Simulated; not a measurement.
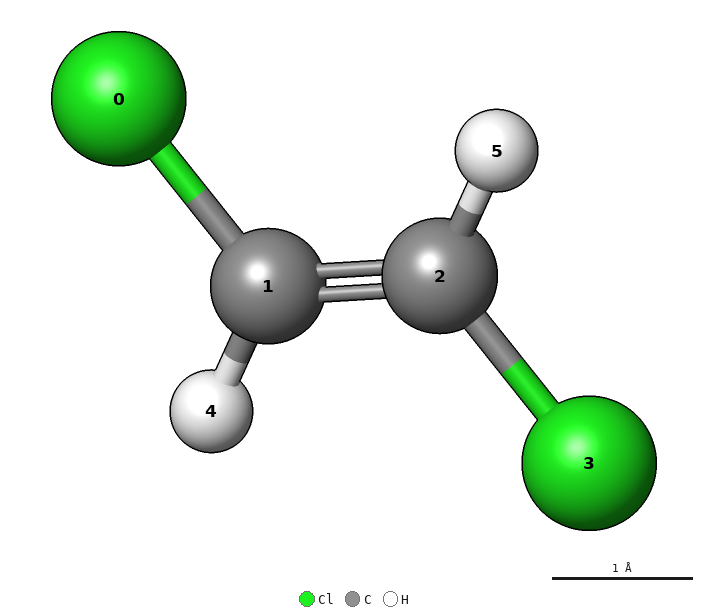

The structure as it stands in the input. Atoms are numbered from 0, in the order of the input.

The calculation was set up as follows.

```yaml
crystal:
  periodic: [false, false, false]
  atoms:
    - {symbol: Cl, position_ang: [1.726215, -0.267745, 1.230159]}
    - {symbol: C, position_ang: [0.613544, -0.235149, -0.072995]}
    - {symbol: C, position_ang: [-0.613541, 0.235160, 0.073003]}
    - {symbol: Cl, position_ang: [-1.726219, 0.267684, -1.230152]}
    - {symbol: H, position_ang: [0.993977, -0.624918, -1.007450]}
    - {symbol: H, position_ang: [-0.993977, 0.624959, 1.007445]}
basis:
  gaussian: {orbitals: def2-SVP}
hamiltonian: {xc: {name: PBE}, dispersion: d3bjatm}
md: {timestep: 2 fs, n_steps: 50, ensemble: nvt_nose_hoover, temperature: 1000, initial_velocities: maxwell_boltzmann, seed: 152}
```

It was started with:

```sh
dft run in.yaml --threads 4 --pin off --events-out ev --progress --plain --max-ram 10444MiB
```

What the program printed (its end):

```
mean field -27128.31089542 eV, -996.9470371773 hartree, gradient 7.7e-6 eV, S^2 0.000000; 1 other end points of the search recorded, 0 dependent functions left out
the calculation of the forces begins
reference -27128.31091957 eV, -996.9470380647 hartree; 24, 24 occupied and 50, 50 virtual orbitals, 822 factors
md step    50: t =   100.00 fs  T =   772.2 K  F+E_penalty+E_count = -27128.44853801 eV  E_kin = 0.399233 eV  conserved = -27128.21385941 eV  (27 SCF iters, 3 dispersion substeps)
Total energy: -27128.44856216 eV, -996.9520963365 hartree
Atom 0 at     1.666246    -0.216686     1.294304 Å, force     0.429478    -0.382490    -0.802038 eV/Å
Atom 1 at     0.791662    -0.332706    -0.248273 Å, force    -0.592593    -0.034658     1.111379 eV/Å
Atom 2 at    -0.484678     0.058076    -0.104267 Å, force    -0.081749     0.604147     0.884975 eV/Å
Atom 3 at    -1.785014     0.323216    -1.170069 Å, force    -0.037379    -0.321772    -0.691021 eV/Å
Atom 4 at     1.226527    -0.841333    -1.093747 Å, force     0.687780    -0.083200    -0.556595 eV/Å
Atom 5 at    -0.707641     0.365237     0.925684 Å, force    -0.405537     0.217973     0.053301 eV/Å
Dipole moment:    -0.016552    -0.049321    -0.088575 e Å
```

The calculation finished and met its thresholds.

Run time: the run behind this (6 atoms in its input) took 26 s of wall time on 4 threads of Arm Neoverse V1. The host was shared, so the time is rough. The program was a development build.
